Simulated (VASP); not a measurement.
# InSe: structure and properties in VASP, part 3 of 5

Aim: relax InSe with r2SCAN, compute its properties on that cell and hold them against experiment. The start is a cell from a database of measured crystal structures.

VASP 6.6.1; r2SCAN; plane waves and PAW (In_d, Se).

So far, gap on the k-mesh (eV): step 2 (relaxing cell and atoms (r2SCAN)) 0.896; step 3 (second relaxation) 0.901; step 4 (single point with fields (r2SCAN)) 0.901. The relaxed cell has a = 4.045, c = 17.339 Å (conventional setting).

The database entry behind the starting cell differs from later determinations by our own check (c about 1.7 % long), so it need not match the best structure at ambient conditions.

**5. Bands along the symmetry lines (r2SCAN)**

Levels along the symmetry lines show where the bands peak and cross; KPOINTS_OPT computes them in the converged potential.

The input, INCAR:

```
SYSTEM = InSe
PREC = Accurate
ENCUT = 400
EDIFF = 1E-06
NELM = 100
ISMEAR = 0
SIGMA = 0.05
LREAL = .FALSE.
ALGO = Normal
METAGGA = R2SCAN
LASPH = .TRUE.
NBANDS = 59
LORBIT = 11
LWAVE = .FALSE.
LCHARG = .FALSE.
KPAR = 4
```

The input, POSCAR:

```
InSe
1.0
    4.0446722194      0.0000000000      0.0000000000
   -2.0223361096      3.5027888919      0.0000000000
    0.0000000000      0.0000000000     17.3387310529
In Se
4 4
Direct
    0.3333333333      0.6666666667      0.1692873167
    0.6666666667      0.3333333333      0.6692873167
    0.3333333333      0.6666666667      0.3307126833
    0.6666666667      0.3333333333      0.8307126833
    0.3333333333      0.6666666667      0.5966781567
    0.6666666667      0.3333333333      0.0966781567
    0.3333333333      0.6666666667      0.9033218433
    0.6666666667      0.3333333333      0.4033218433
```

The input, KPOINTS:

```
Automatic mesh
0
Gamma
6 6 2
0 0 0
```

The input, KPOINTS_OPT:

```
Line mode
12
Line-mode
Reciprocal
  0.00000000   0.00000000   0.00000000 GAMMA
  0.50000000   0.00000000   0.00000000 M

  0.50000000   0.00000000   0.00000000 M
  0.33333333   0.33333333   0.00000000 K

  0.33333333   0.33333333   0.00000000 K
  0.00000000   0.00000000   0.00000000 GAMMA

  0.00000000   0.00000000   0.00000000 GAMMA
  0.00000000   0.00000000   0.50000000 A

  0.00000000   0.00000000   0.50000000 A
  0.50000000   0.00000000   0.50000000 L

  0.50000000   0.00000000   0.50000000 L
  0.33333333   0.33333333   0.50000000 H

  0.33333333   0.33333333   0.50000000 H
  0.00000000   0.00000000   0.50000000 A

  0.50000000   0.00000000   0.50000000 L
  0.50000000   0.00000000   0.00000000 M

  0.33333333   0.33333333   0.00000000 K
  0.33333333   0.33333333   0.50000000 H
```

Potentials, in the order of the species: In_d and Se (PBE family, release 64).

Started as:

```
> mpirun -np 4 vasp_std
```

The program printed:

```text
[... set-up lines as in an earlier step ...]
 entering main loop
       N       E                     dE             d eps       ncg     rms          rms(c)
DAV:   1     0.590848749120E+03    0.59085E+03   -0.28820E+04  1652   0.121E+03
DAV:   2    -0.572277912574E+02   -0.64808E+03   -0.61219E+03  1668   0.346E+02
DAV:   3    -0.160725692641E+03   -0.10350E+03   -0.10014E+03  1942   0.156E+02
DAV:   4    -0.167398789659E+03   -0.66731E+01   -0.66103E+01  2032   0.403E+01
DAV:   5    -0.167665893013E+03   -0.26710E+00   -0.26699E+00  2352   0.777E+00    0.124E+01
DAV:   6    -0.152851695518E+03    0.14814E+02   -0.58749E+00  2216   0.325E+01    0.687E+00
DAV:   7    -0.152919790509E+03   -0.68095E-01   -0.15150E+00  2024   0.517E+00    0.313E+00
DAV:   8    -0.152949669972E+03   -0.29879E-01   -0.77823E-02  2264   0.192E+00    0.836E-01
DAV:   9    -0.152947438600E+03    0.22314E-02   -0.20777E-02  2096   0.850E-01    0.375E-01
DAV:  10    -0.152948226000E+03   -0.78740E-03   -0.26252E-03  2253   0.273E-01    0.350E-01
DAV:  11    -0.152948546874E+03   -0.32087E-03   -0.39672E-04  2280   0.896E-02    0.220E-01
DAV:  12    -0.152948484044E+03    0.62830E-04   -0.27235E-04  1761   0.109E-01    0.148E-01
DAV:  13    -0.152948485829E+03   -0.17843E-05   -0.45207E-05  2376   0.296E-02    0.556E-02
DAV:  14    -0.152948486105E+03   -0.27664E-06   -0.20881E-06  1584   0.795E-03
   1 F= -.15294849E+03 E0= -.15294849E+03  d E =-.339142E-11
 Start KPOINTS_OPT (optional k-point list driver)
k-point batch [1-14\108]
       N       E                     dE             ncg
DAV:   1     0.324298208893E+04   -0.11390E+05     1676
DAV:   2    -0.579504323189E+04   -0.90380E+04     1652
DAV:   3    -0.731640580843E+04   -0.15214E+04     1978
DAV:   4    -0.741328737583E+04   -0.96882E+02     1960
DAV:   5    -0.741683701726E+04   -0.35496E+01     2440
DAV:   6    -0.741695019835E+04   -0.11318E+00     2672
DAV:   7    -0.741695356732E+04   -0.33690E-02     2688
DAV:   8    -0.741695364964E+04   -0.82319E-04     2576
DAV:   9    -0.741695365413E+04   -0.44931E-05     1776
DAV:  10    -0.741695365442E+04   -0.29063E-06     1216
[...]
k-point batch [99-108\108]
       N       E                     dE             ncg
DAV:   1     0.104156224241E+05   -0.19945E+05     1204
DAV:   2     0.402922829736E+04   -0.63864E+04     1180
DAV:   3     0.299506493372E+04   -0.10342E+04     1371
DAV:   4     0.293116847304E+04   -0.63896E+02     1528
DAV:   5     0.292867184220E+04   -0.24966E+01     1672
DAV:   6     0.292854204555E+04   -0.12980E+00     2056
DAV:   7     0.292854099404E+04   -0.10515E-02     1840
DAV:   8     0.292854094665E+04   -0.47384E-04     1880
DAV:   9     0.292854094448E+04   -0.21687E-05     1232
DAV:  10     0.292854094428E+04   -0.20654E-06     1040
```

It took 9.8 min on 4 MPI ranks of Intel Xeon 6975P-C (Granite Rapids), shared host; peak memory 1.7 GiB; 32 min of CPU time.

From OUTCAR (step 5):

```text
   k-points           NKPTS =     14   k-points in BZ     NKDIM =     14   number of bands    NBANDS=     59

   NELECT =      76.0000    total number of electrons

 E-fermi :   3.5291

 k-point     1 :       0.0000    0.0000    0.0000
  band No.  band energies     occupation
    ...
     34       2.0861      2.00000
     35       2.0861      2.00000
     36       2.1666      2.00000
     37       2.1666      2.00000
     38       3.3137      2.00000
     39       4.2143      0.00000
     40       5.2043      0.00000
     41       5.8866      0.00000
     42       5.9099      0.00000
     43       7.9426      0.00000
    ...

  Total        0.0167224      0.0167224      0.0636912      0.0000000     -0.0000000      0.0000000
  in kB        0.1090673      0.1090673      0.4154088      0.0000000     -0.0000000      0.0000000
  external PRESSURE =       0.2111811 kB  Pullay stress =       0.0000000 kB

 POSITION                                       TOTAL-FORCE (eV/Angst)
 -----------------------------------------------------------------------------------
     -0.00000      2.33519      2.93523        -0.000000     -0.000000      0.005699
      2.02234      1.16760     11.60459         0.000000      0.000000      0.005699
     -0.00000      2.33519      5.73414        -0.000000     -0.000000     -0.005699
      2.02234      1.16760     14.40350         0.000000      0.000000     -0.005699
     -0.00000      2.33519     10.34564         0.000000      0.000000     -0.000802
      2.02234      1.16760      1.67628         0.000000     -0.000000     -0.000802
     -0.00000      2.33519     15.66245        -0.000000      0.000000      0.000802
      2.02234      1.16760      6.99309        -0.000000     -0.000000      0.000802
 -----------------------------------------------------------------------------------
    total drift:                               -0.000000      0.000000      0.000000

  FREE ENERGIE OF THE ION-ELECTRON SYSTEM (eV)
  ---------------------------------------------------
  free  energy   TOTEN  =      -152.9484861052 eV

  energy  without entropy=     -152.9484861052  energy(sigma->0) =     -152.94848611

[... 9 parts as in an earlier step ...]

[... 7 further parts left out ...]
```

Spin-orbit coupling is off here; with elements this heavy it splits and shifts levels by tenths of an eV or more.

Numbers from this step:

```yaml
scf_cycles: 14
bands: 59
fermi_energy: 3.529 eV
pressure: 0.02112 GPa
least_gap_on_mesh_and_path: 0.9006 eV
least_direct_gap_on_mesh_and_path: 0.9006 eV
```

The electronic bands at the labelled points (eV, zero at the valence-band top; v1 is the highest filled band, c1 the lowest empty one):

```csv
point,v4,v3,v2,v1,c1,c2,c3,c4
Γ,-1.23,-1.15,-1.15,0.00,0.90,1.89,2.57,2.60
M,-2.07,-2.07,-1.84,-1.37,1.67,1.69,2.19,2.31
K,-2.04,-2.04,-1.69,-1.69,1.97,2.39,2.89,2.89
Γ,-1.23,-1.15,-1.15,0.00,0.90,1.89,2.57,2.60
A,-1.17,-1.17,-0.69,-0.69,1.50,1.50,2.59,2.59
L,-2.13,-2.13,-1.60,-1.60,1.88,1.88,2.02,2.02
H,-2.20,-2.20,-1.59,-1.59,2.16,2.16,2.80,2.80
A,-1.17,-1.17,-0.69,-0.69,1.50,1.50,2.59,2.59
jump to L,-2.13,-2.13,-1.60,-1.60,1.88,1.88,2.02,2.02
M,-2.07,-2.07,-1.84,-1.37,1.67,1.69,2.19,2.31
jump to K,-2.04,-2.04,-1.69,-1.69,1.97,2.39,2.89,2.89
H,-2.20,-2.20,-1.59,-1.59,2.16,2.16,2.80,2.80
```

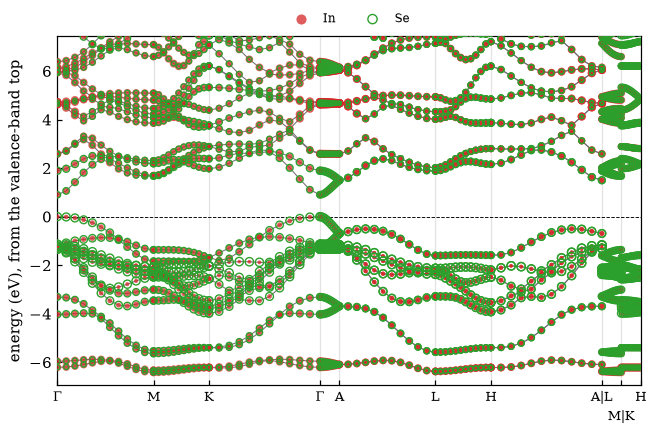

Electronic bands along the path; dots are coloured as in the legend, and their area grows with the weight.

The path finds the gap of the mesh within 0.02 eV, so the mesh comes close to both band edges.

**6. Density of states (r2SCAN)**

A density of states needs more k-points than a total energy; ISMEAR = -5 takes tetrahedra, and LORBIT projects the states on the PAW spheres. The mesh is finer than in the run before.

INCAR, as its differences from that of step 5:

```diff
@@ -5,3 +5,3 @@
 NELM = 100
-ISMEAR = 0
+ISMEAR = -5
 SIGMA = 0.05
@@ -16 +16,2 @@
 KPAR = 4
+NEDOS = 2001
```

POSCAR is that of step 5.

The input, KPOINTS:

```
Automatic mesh
0
Gamma
9 9 2
0 0 0
```

Started as:

```
> mpirun -np 4 vasp_std
```

The program printed:

```text
[... set-up lines as in an earlier step ...]
 entering main loop
       N       E                     dE             d eps       ncg     rms          rms(c)
DAV:   1     0.586232775795E+03    0.58623E+03   -0.28953E+04  2832   0.121E+03
DAV:   2    -0.572728848405E+02   -0.64351E+03   -0.60852E+03  2840   0.345E+02
DAV:   3    -0.160630903394E+03   -0.10336E+03   -0.99951E+02  3326   0.155E+02
DAV:   4    -0.167408473415E+03   -0.67776E+01   -0.67111E+01  3528   0.405E+01
DAV:   5    -0.167672828428E+03   -0.26436E+00   -0.26424E+00  3936   0.770E+00    0.124E+01
DAV:   6    -0.152860786233E+03    0.14812E+02   -0.58522E+00  3808   0.325E+01    0.687E+00
DAV:   7    -0.152928818456E+03   -0.68032E-01   -0.15216E+00  3440   0.517E+00    0.313E+00
DAV:   8    -0.152958451300E+03   -0.29633E-01   -0.77989E-02  3872   0.192E+00    0.838E-01
DAV:   9    -0.152956147250E+03    0.23040E-02   -0.21233E-02  3616   0.855E-01    0.378E-01
DAV:  10    -0.152956945724E+03   -0.79847E-03   -0.26407E-03  3832   0.273E-01    0.352E-01
DAV:  11    -0.152957268727E+03   -0.32300E-03   -0.40960E-04  3896   0.895E-02    0.217E-01
DAV:  12    -0.152957198582E+03    0.70145E-04   -0.28128E-04  3026   0.111E-01    0.152E-01
DAV:  13    -0.152957200887E+03   -0.23057E-05   -0.47970E-05  4069   0.308E-02    0.552E-02
DAV:  14    -0.152957201234E+03   -0.34674E-06   -0.24358E-06  2765   0.821E-03
   1 F= -.15295720E+03 E0= -.15295720E+03  d E =0.000000E+00
```

The job ended after 2.5 min (4 MPI ranks; peak memory 1.6 GiB).

OUTCAR, selected parts (step 6):

```text
   k-points           NKPTS =     24   k-points in BZ     NKDIM =     24   number of bands    NBANDS=     59

   NELECT =      76.0000    total number of electrons

 E-fermi :   3.3251

 k-point     1 :       0.0000    0.0000    0.0000
  band No.  band energies     occupation
    ...
     34       2.0844      2.00000
     35       2.0844      2.00000
     36       2.1648      2.00000
     37       2.1648      2.00000
     38       3.3125      2.00000
     39       4.2134      0.00000
     40       5.2032      0.00000
     41       5.8856      0.00000
     42       5.9089      0.00000
     43       7.9423      0.00000
    ...

  Total       -0.0215267     -0.0215267      0.0756306     -0.0000000      0.0000000     -0.0000000
  in kB       -0.1404021     -0.1404021      0.4932803     -0.0000000      0.0000000     -0.0000000
  external PRESSURE =       0.0708254 kB  Pullay stress =       0.0000000 kB

 POSITION                                       TOTAL-FORCE (eV/Angst)
 -----------------------------------------------------------------------------------
     -0.00000      2.33519      2.93523        -0.000000      0.000000      0.006286
      2.02234      1.16760     11.60459         0.000000      0.000000      0.006286
     -0.00000      2.33519      5.73414        -0.000000     -0.000000     -0.006286
      2.02234      1.16760     14.40350         0.000000     -0.000000     -0.006286
     -0.00000      2.33519     10.34564         0.000000      0.000000     -0.001034
      2.02234      1.16760      1.67628         0.000000      0.000000     -0.001034
     -0.00000      2.33519     15.66245         0.000000     -0.000000      0.001034
      2.02234      1.16760      6.99309        -0.000000     -0.000000      0.001034
 -----------------------------------------------------------------------------------
    total drift:                               -0.000000      0.000000      0.000000

  FREE ENERGIE OF THE ION-ELECTRON SYSTEM (eV)
  ---------------------------------------------------
  free  energy   TOTEN  =      -152.9572012342 eV

  energy  without entropy=     -152.9572012342  energy(sigma->0) =     -152.95720123

[... 7 parts as in an earlier step ...]

[... 9 further parts left out ...]
```

This step gave:

```yaml
irreducible_k_points: 24
free_energy_toten: -152.9572 eV
fermi_energy: 3.325 eV
pressure: 0.007083 GPa
gap_on_the_k_mesh: 0.9009 eV
least_direct_gap_on_the_k_mesh: 0.9009 eV
```

The density of states has structure finer than the step of the table below, so its rows give means over 1 eV, whole bins alone (the curve runs from -12.0 to 4.32 eV). Peaks (eV: height): total -6.2: 11.7, -5.9: 10.7, -2.1: 13.7, 2.4: 10.3; Se p -5.4: 1.88, -3.4: 2.70, -2.1: 6.18, 2.4: 2.13; In p -3.4: 1.11, -2.5: 1.12, -2.1: 1.22, 4.1: 2.10; In s -6.2: 5.13, -5.9: 4.13, -5.4: 2.14, 2.5: 2.13; Se s -5.9: 0.817, -4.0: 0.120, 2.4: 0.249, 4.1: 0.260.

States under -12.0 eV and over 4.3 eV are left out. Table of density of states by energy, zero at the valence-band top; means over each step; values in states/eV/cell:

| energy (eV) | total | Se p | In p | In s | Se s | Se d |
| --- | --- | --- | --- | --- | --- | --- |
| -7 | 0 | 0 | 0 | 0 | 0 | 0 |
| -6 | 4.23 | 0.557 | 0.0872 | 1.71 | 0.176 | 0.0143 |
| -5 | 2.67 | 0.680 | 0.112 | 0.742 | 0.0600 | 0.0129 |
| -4 | 1.97 | 0.565 | 0.138 | 0.304 | 0.0749 | 0.00455 |
| -3 | 6.61 | 2.43 | 0.779 | 0.118 | 0.0440 | 0.0163 |
| -2 | 8.65 | 3.79 | 0.877 | 0.115 | 0.0463 | 0.0220 |
| -1 | 3.61 | 1.33 | 0.568 | 0.154 | 0.0105 | 0.00430 |
| 0 | 0.313 | 0.133 | 0.0387 | 0.00945 | 0.00145 | 9.7e-5 |
| 1 | 0.0226 | 0.00496 | 3.3e-4 | 0.00585 | 0.00248 | 4.7e-5 |
| 2 | 4.28 | 0.820 | 0.298 | 0.714 | 0.117 | 0.0622 |
| 3 | 3.72 | 0.694 | 0.347 | 0.790 | 0.0832 | 0.0736 |

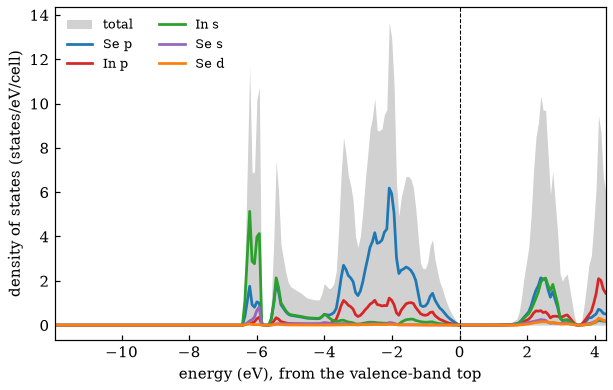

Density of states, plotted against energy.

The gap on this mesh is 0.90 eV. In the top eV of the valence band the largest shares in the PAW spheres are Se p 38 % and In p 15 %; in the lowest eV of the conduction band, Se p 18 %, In s 17 % and In p 6 %. The rest lies in smaller channels or between the spheres.

[end of part 3 of 5]

[Lines on the potential files, build, host, timing and source positions are cut from VASP's logs without a mark.]

[Logs are printed without paths, hosts, clocks, repeated set-up lines and the standing remarks that a program may print on its own settings, such as how far it seeks lower states.]

[Hosts, paths, dates, database ids (printed as entryN), source tags and the programs' standing remarks are cut or masked in the printed files.]

[A measured line is paired with the nearest computed mode of its activity, which favours agreement.]

[In band tables of VASP the shares of atoms and orbitals are scaled to a sum of 1 inside the atoms' spheres.]
